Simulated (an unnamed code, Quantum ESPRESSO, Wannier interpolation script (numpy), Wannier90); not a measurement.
# 2H RuBr2 monolayer in the unnamed code and in Quantum ESPRESSO with Wannier90, part 2 of 2

Aim: run one cell of 2H RuBr2 monolayer through two programs and see how far the Hall conductivities agree.

unnamed code, and Quantum ESPRESSO with Wannier90; PBE with U = 1 eV on Ru, plane waves, spinors with spin–orbit coupling; Wannier interpolation.

So far. Step 7 (Sums over the zone): On the meshes from coarse to fine the spin Hall component z:xy at 100 K reads -0.024, -0.020 and -0.020 (hbar/e) e²/h. The value is small, and the last step changes it by about 8.5e-4.

**8. The state with spin–orbit coupling, Quantum ESPRESSO**

Level of this step: PBE+U plane-wave DFT on spinors with spin-orbit coupling, PseudoDojo norm-conserving fully relativistic potentials (Quantum ESPRESSO).

The second program starts from the same cell and the same pattern of moments (typed as fractions of the valence charge, somewhat larger).

Starting order: parallel moments, majority spin along (0.00, 0.00, 1.00).

scf.in reads:

```
&control
  calculation = 'scf', prefix = 'w', outdir = './tmp', pseudo_dir = './pseudo'
/
&system
  ibrav = 0, nat = 3, ntyp = 2
  ecutwfc = 85
  occupations = 'smearing', smearing = 'fd', degauss = 0.003675
  nbnd = 39
  noncolin = .true., lspinorb = .true.
  starting_magnetization(1) = 0.188, angle1(1) = 0.0000, angle2(1) = 0.0000
/
&electrons
  conv_thr = 1e-09, mixing_beta = 0.4, mixing_mode = 'TF', electron_maxstep = 100
/
CELL_PARAMETERS angstrom
 3.66467080 0.00000000 0.00000000
 -1.83233540 3.17369801 0.00000000
 0.00000000 0.00000000 16.45000000
ATOMIC_SPECIES
 Ru 1.0 Ru.upf
 Br 1.0 Br.upf
ATOMIC_POSITIONS crystal
 Ru 0.00000000 -0.00000000 0.50000000
 Br 0.33333333 0.66666667 0.60552017
 Br 0.33333333 0.66666667 0.39447983
K_POINTS automatic
 7 7 1 0 0 0
HUBBARD ortho-atomic
 U Ru-4d 1.0
```

Launch:

```
> OMP_NUM_THREADS=1 mpirun -n 4 pw.x -nk 4 -in scf.in > scf.out
```

The log of the run:

```text
[excerpt: banner, timings and solver notes left out]
Program PWSCF v.7.5 starts
     bravais-lattice index     =            0
     lattice parameter (alat)  =       6.9252  a.u.
     unit-cell volume          =    1291.1095 (a.u.)^3
     number of atoms/cell      =            3
     number of atomic types    =            2
     number of electrons       =        30.00
     number of Kohn-Sham states=           39
[...]
Note: The following floating-point exceptions are signalling: IEEE_UNDERFLOW_FLAG IEEE_DENORMAL
Note: The following floating-point exceptions are signalling: IEEE_UNDERFLOW_FLAG IEEE_DENORMAL
Note: The following floating-point exceptions are signalling: IEEE_UNDERFLOW_FLAG IEEE_DENORMAL
Note: The following floating-point exceptions are signalling: IEEE_UNDERFLOW_FLAG IEEE_DENORMAL
Note: The following floating-point exceptions are signalling: IEEE_UNDERFLOW_FLAG IEEE_DENORMAL
[key lines of the parts left out:]
total magnetization       =     0.00     0.00     3.95 Bohr mag/cell
!    total energy              =    -264.99077146 Ry
the Fermi energy is    -0.4060 ev
convergence has been achieved in  22 iterations
```

This step gave:

```
Fermi energy           : -0.406 eV
magnetization          : 0, 0, 3.95 μB
absolute magnetization : 3.97 μB
```

The run ends ferromagnetic, in the typed pattern.

**9. States on the Wannier mesh**

This interface needs every point of a uniform mesh, without symmetry, and many empty states for the outer window.

nscf.in reads:

```
&control
  calculation = 'nscf', prefix = 'w', outdir = './tmp', pseudo_dir = './pseudo', verbosity = 'low'
/
&system
  ibrav = 0, nat = 3, ntyp = 2
  ecutwfc = 85
  occupations = 'smearing', smearing = 'fd', degauss = 0.003675
  nbnd = 102
  noncolin = .true., lspinorb = .true.
  starting_magnetization(1) = 0.188, angle1(1) = 0.0000, angle2(1) = 0.0000
  nosym = .true., noinv = .true.
/
&electrons
  conv_thr = 1e-09, mixing_beta = 0.4, mixing_mode = 'TF', electron_maxstep = 100, diago_full_acc = .true.
/
CELL_PARAMETERS angstrom
 3.66467080 0.00000000 0.00000000
 -1.83233540 3.17369801 0.00000000
 0.00000000 0.00000000 16.45000000
ATOMIC_SPECIES
 Ru 1.0 Ru.upf
 Br 1.0 Br.upf
ATOMIC_POSITIONS crystal
 Ru 0.00000000 -0.00000000 0.50000000
 Br 0.33333333 0.66666667 0.60552017
 Br 0.33333333 0.66666667 0.39447983
K_POINTS crystal
16
 0.0000000000 0.0000000000 0.0000000000 0.06250000
 0.0000000000 0.2500000000 0.0000000000 0.06250000
 0.0000000000 0.5000000000 0.0000000000 0.06250000
 ... (the rest of the uniform mesh)
HUBBARD ortho-atomic
 U Ru-4d 1.0
```

Launch:

```
> OMP_NUM_THREADS=1 mpirun -n 4 pw.x -nk 4 -in nscf.in > nscf.out
```

The log of the run:

```text
[excerpt: banner, timings and solver notes left out]
[banner, memory and clock lines left out]
     bravais-lattice index     =            0
     lattice parameter (alat)  =       6.9252  a.u.
     unit-cell volume          =    1291.1095 (a.u.)^3
     number of atoms/cell      =            3
     number of atomic types    =            2
     number of electrons       =        30.00
     number of Kohn-Sham states=          102
     kinetic-energy cutoff     =      85.0000  Ry
     charge density cutoff     =     340.0000  Ry
[...]
Note: The following floating-point exceptions are signalling: IEEE_UNDERFLOW_FLAG IEEE_DENORMAL
Note: The following floating-point exceptions are signalling: IEEE_UNDERFLOW_FLAG IEEE_DENORMAL
Note: The following floating-point exceptions are signalling: IEEE_UNDERFLOW_FLAG IEEE_DENORMAL
Note: The following floating-point exceptions are signalling: IEEE_UNDERFLOW_FLAG IEEE_DENORMAL
Note: The following floating-point exceptions are signalling: IEEE_UNDERFLOW_FLAG IEEE_DENORMAL
Note: The following floating-point exceptions are signalling: IEEE_UNDERFLOW_FLAG IEEE_DENORMAL
[key lines of the parts left out:]
the Fermi energy is    -0.3477 ev
```

**10. Overlaps, projections and spin matrices**

Overlaps between neighbouring points give spreads and the position operator; the spin matrices serve the spin current.

pw2wan.in reads:

```
&inputpp
  outdir = './tmp', prefix = 'w', seedname = 'w'
  write_mmn = .true., write_amn = .true., write_spn = .true., spn_formatted = .true.
/
```

Launch:

```
> OMP_NUM_THREADS=1 mpirun -n 4 pw2wannier90.x -in pw2wan.in > pw2wannier90.out
```

The log of the run:

```text
[excerpt: banner, timings and solver notes left out]
[banner, memory and clock lines left out]
     Reading nscf_save data
     ./tmp/w.save/
     IMPORTANT: XC functional enforced from input :
     Exchange-correlation= PBE
                           (   1   4   3   4   0   0   0)
     Any further DFT definition will be discarded
     Please, verify this is what you really want
     Reading collected, re-writing distributed wavefunctions
      Spin CASE ( non-collinear )
  Wannier mode is: standalone
  -----------------
  *** Reading nnkp
  -----------------
[...]
0.000000    0.000000    2.244404  2  1  1    1.000000
[... cut ...]
  *** Compute  A projections
  Number of local k points =       16
  AMN calculated
  ---------------
  *** Compute  M
  ---------------
  Number of local k points =       16
  MMN calculated
  ------------------
  *** Compute  Spin
  ------------------
  Number of local k points =       16
  SPIN calculated
  *** Orbital terms are not computed
  *** SHC terms are not computed
  ----------------
  *** Write bands
  ----------------
  *** Plot info is not printed
  *** Parity info is not printed
  ------------
  *** Stop pp
  ------------
     Internal routines:
     Internal routines:
```

**11. Wannier90**

The subspace is chosen for smoothness across the zone with the frozen states kept; with no localisation steps the functions are the projections of the trial orbitals on that subspace.

w.win reads:

```
num_wann = 28
num_bands = 94
exclude_bands = 1-8
dis_win_max = 18.71
dis_froz_max = 2.48
dis_num_iter = 40
dis_conv_tol = 1e-7
dis_mix_ratio = 0.8
num_iter = 0
conv_tol = 1e-6
conv_window = 4
num_print_cycles = 50
guiding_centres = true
spinors = true
spn_formatted = true
write_u_matrices = true
begin projections
f=0.000000,-0.000000,0.500000:s;d
f=0.333333,0.666667,0.605520:s;p
f=0.333333,0.666667,0.394480:s;p
end projections
begin unit_cell_cart
ang
 3.66467080 0.00000000 0.00000000
 -1.83233540 3.17369801 0.00000000
 0.00000000 0.00000000 16.45000000
end unit_cell_cart
begin atoms_frac
Ru 0.00000000 -0.00000000 0.50000000
Br 0.33333333 0.66666667 0.60552017
Br 0.33333333 0.66666667 0.39447983
end atoms_frac
mp_grid = 4 4 1
begin kpoints
 0.0000000000 0.0000000000 0.0000000000
 0.0000000000 0.2500000000 0.0000000000
 0.0000000000 0.5000000000 0.0000000000
 ... (the rest of the uniform mesh)
end kpoints
```

Launch:

```
> OMP_NUM_THREADS=1 mpirun -n 4 wannier90.x w > wannier90.out
```

The log of the run:

```text
[excerpt: banners, tables of k-points and intermediate centres left out]
                                    SYSTEM
                                    ------
                              Lattice Vectors (Ang)
                    a_1     3.664671   0.000000   0.000000
                    a_2    -1.832335   3.173698   0.000000
                    a_3     0.000000   0.000000  16.450000
                   Unit Cell Volume:     191.32269  (Ang^3)
                        Reciprocal-Space Vectors (Ang^-1)
                    b_1     1.714529   0.989884  -0.000000
[...]
 All done: wannier90 exiting
```

Hardware: 4 MPI ranks.

Wannier90's subspace iteration was stopped at its cap, which is common practice; the check of the interpolation is the first test of the model.

This step gave:

```yaml
gauge_invariant_spread: 29.06 Å²
diagonal_spread: 0.02381 Å²
off_diagonal_spread: 8.469 Å²
total_spread: 37.55 Å²
```

Interpolated by postw90 (geninterp) along a path through the zone, the model misses the run's bands near the Fermi energy by 15 meV r.m.s. (56 meV at most).

**12. Sums over the zone**

The same sums are made on Wannier90's model.

A script takes Wannier90's subspace and gauge as they are, with no iterations of its own, and reads the exact spin matrices. Pairs of states closer than 0.02 eV are damped in the spin and orbital sums (the key broadening serves the optics alone). Meshes are rounded to multiples of the Wannier mesh, and the results are averaged over the point group, which imposes its zeros and equalities. The cell holds 16.4 Å along the normal, vacuum included. Logs give S/cm of that cell; tables and results give the sheet's conductance, and components with a current or field along the normal have no meaning. The axis is that of the majority spin, which the programs print as a positive magnetization.

berry.in reads:

```
seed = w
model = wannier90
reduce_mesh = true
fermi_energy = -0.44119
temperature = 100
threads = 4
moments = -0.000 -0.000 2.938  -0.000 0.000 0.300  0.000 -0.000 0.300
meshes = 52 52 1  108 108 1  164 164 1
outer_window = -16.36 18.71
frozen_window = -16.36 2.48
broadening = 0.2
plane = -0.5 -0.5 -0.0  1 0 0  0 1 0
plane_points = 61
```

Launch:

```
> python berry.py berry.in
```

The log of the run:

```text
Wannier interpolation of Berry-phase quantities

 bands 94, functions 28, k-points 16 (4 4 1), neighbours 8
 states in the outer window: 77 to 92; frozen: 26 to 27
 subspace: Omega_I = 29.0585 A^2 [...]; least singular value of the projections 3.49e-01; [...]; share on the trial orbitals 0.9804
 total spread 37.5511 A^2
   n      centre (A)                     spread (A^2)
   1   -0.0001    0.0000    8.2250     2.4298
   2   -0.0002    0.0001    8.2250     2.3774
   3    0.0000    0.0000    8.2250     0.9668
   4    0.0000    0.0000    8.2250     1.1052
   5    0.0000    0.0042    8.2250     0.8983
   6    0.0000    0.0005    8.2250     1.0670
[...]
sums are averaged over 12 operations of the point group (6 with time reversal)
 model ready after 0 s

 anomalous Hall conductivity at the Fermi level (S/cm)
   mesh            T = 0: yz          zx          xy    |  T: yz          zx          xy       seconds   points summed
   52   52    1          0.0         0.0         0.1  |         0.0         0.0         0.1       0.8      2704
  108  108    1          0.0         0.0         0.0  |         0.0         0.0         0.0       0.6      2176
  164  164    1          0.0         0.0         0.0  |         0.0         0.0         0.0       1.3      4816
 mesh 52 52 1: spin Hall z:xy x:yz y:zx       2.0      -0.4      -3.8; orbital     214.9     -39.0      96.2; Nernst   0.000   0.000   0.000
 mesh 108 108 1: spin Hall z:xy x:yz y:zx       2.0      -0.4      -3.8; orbital     214.8     -39.0      96.2; Nernst   0.000   0.000   0.000
 mesh 164 164 1: spin Hall z:xy x:yz y:zx       2.0      -0.4      -3.8; orbital     214.8     -39.0      96.2; Nernst   0.000   0.000   0.000
 largest part removed by the averaging on the shifted mesh 52 52 1 (noise of model and mesh): ahc 0, shc 0, ohc 0

 at the Fermi level, T = 100 K: states below 22.000, density of states 0.000 /eV a cell
[...]
plasma energies xx yy zz (eV):    0.002    0.002    0.000
 spin moment of the model (muB):    0.000    0.000    3.953
 orbital moment about the atoms (muB):   0.0000   0.0000   0.2352
 spin Hall conductivity ((hbar/e) S/cm); rows current, columns field
   x         0.0        0.0        0.0
             0.0        0.0       -0.4
             0.0        3.8        0.0
   y         0.0        0.0        0.4
             0.0        0.0        0.0
            -3.8        0.0        0.0
   z         0.0        2.0        0.0
            -2.0        0.0        0.0
             0.0        0.0        0.0
 orbital (atom-centred) Hall conductivity ((hbar/e) S/cm); rows current, columns field
   x         0.0        0.0        0.0
             0.0        0.0      -39.0
             0.0      -96.2        0.0
   y         0.0        0.0       39.0
             0.0        0.0        0.0
            96.2        0.0        0.0
   z         0.0      214.8        0.0
          -214.8        0.0        0.0
             0.0        0.0        0.0
[...]
curvature map on 61 x 61 points: largest |Omega| x y z (A^2)        0.0        0.0      290.6

 done after 4 s
```

The job ended after 4.4 s (4 threads; peak memory 0.14 GiB; 12 s of CPU time).

The model follows the run's bands within 1.74 eV of the Fermi energy to 15 meV r.m.s. and 56 meV at worst, inside the 50 and 400 meV that were set as limits.

On the meshes from coarse to fine the Hall conductance at 100 K reads 0.000, 0.000 and 0.000 e²/h. The value is small.

On the meshes from coarse to fine the spin Hall component z:xy at 100 K reads 0.008, 0.008 and 0.008 (hbar/e) e²/h. The value is small.

**13. Side by side**

Potentials: norm-conserving in the unnamed code, norm-conserving in Quantum ESPRESSO (the same PseudoDojo files). Cutoffs 910 and 1156.5 eV, self-consistent meshes 7×7×1 and 7×7×1, smearing 0.05 and 0.05 eV. U acts on each program's own orbitals.

```tsv
quantity	unnamed code	Quantum ESPRESSO
Hall conductivity, xy (e²/h)	-0.063	0
spin Hall conductivity ((hbar/e) e²/h)	-0.02	0.008
miss along the path near the Fermi energy, r.m.s. (eV)	0.01936	0.015
```

The runs together. Table of anomalous Hall conductivity by shift of the Fermi energy, zero at the neutral filling:

```tsv
shift of the Fermi energy (eV)	unnamed code (e²/h)	Quantum ESPRESSO (e²/h)
-1.4	-0.436	-0.617
-1.2	-0.316	-0.292
-1.0	-1.05	-1.52
-0.8	-3.11	-2.68
-0.6	-2.12	-1.87
-0.4	-1.11	-1.27
-0.2	-0.511	-0.371
0.0	-0.0630	0
0.2	-0.163	-0.155
0.4	-0.116	-0.093
0.6	0.0710	0.0750
0.8	0.218	0.094
1.0	0.088	0.184
1.2	0.749	0.889
1.4	0.489	0.426
```

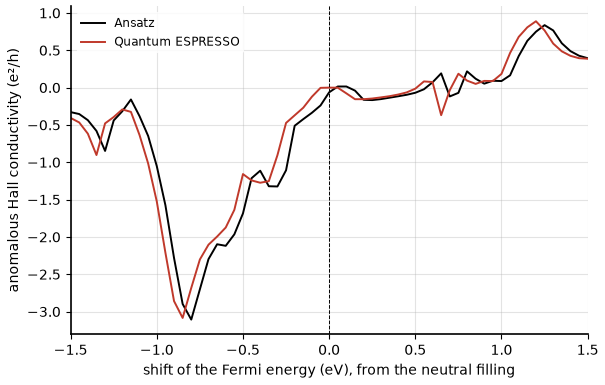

Anomalous Hall conductivity against shift of the Fermi energy.

**14. Summary of results**

```
Hall conductivity, xy, unnamed            : -0.063 e²/h
Hall conductivity, xy, Quantum ESPRESSO   : 0 e²/h
spin Hall conductivity, unnamed           : -0.02 (hbar/e) e²/h
spin Hall conductivity, Quantum ESPRESSO  : 0.008 (hbar/e) e²/h
direct gap between filled and empty bands : open
Chern numbers of the planes               : 0
```

In words: The Hall conductivities, -0.063 and 0, differ by 100 % of the larger, more than the last mesh step of either sum. The cause can lie in the models or in the self-consistent states themselves; these runs don't tell which. All planes carry Chern number 0, so the filled bands give no quantised Hall current. At the Fermi energy the spin Hall values are small in both programs, -0.02 and 0.008. In doubt for the unnamed code: the Hall value (on a common mesh another Wannier model of this state gives -0.217 against -0.0614 for one component) and the spin Hall value (on a common mesh another Wannier model of this state gives -0.107 against -0.0195 for one component). Both models are summed by one script on like meshes, so this tests the states and the Wannier functions, not the sum. The spin operators differ too: projected for the unnamed code, exact for Quantum ESPRESSO. From the self-consistent run with spin–orbit coupling to the sums, without any relaxation, topology or separate path step: 7.9 core-minutes on shared hosts (the first; also minimised its own functions). The self-consistent runs give net moments of 3.94 and 3.95 μB a cell. In the results only the spin Hall component with the spin along the moments is given; where spin–orbit splittings are small, it also hangs on the damping of close pairs (0.02 eV here). Only the intrinsic part is computed; wherever there are carriers, scattering adds side-jump and skew parts of either sign. The typed magnetic state was kept; it was not shown to be the lowest, and a real sample may order otherwise.

[Logs and program files are shortened in this print: banners, set-up blocks, solver, clock and traceback lines can be left out without a mark of their own.]

[Logs are printed without paths, hosts, clocks, repeated set-up lines and the standing remarks that a program may print on its own settings, such as how far it seeks lower states.]

[Hosts, paths, dates, database ids (printed as entryN), source tags and the programs' standing remarks are cut or masked in the printed files.]

[Where a cell is said to come from a database of computed structures, the database is the Materials Project.]

[Lattice constants of own cells that a recipe calls measured were typed without a cited source.]
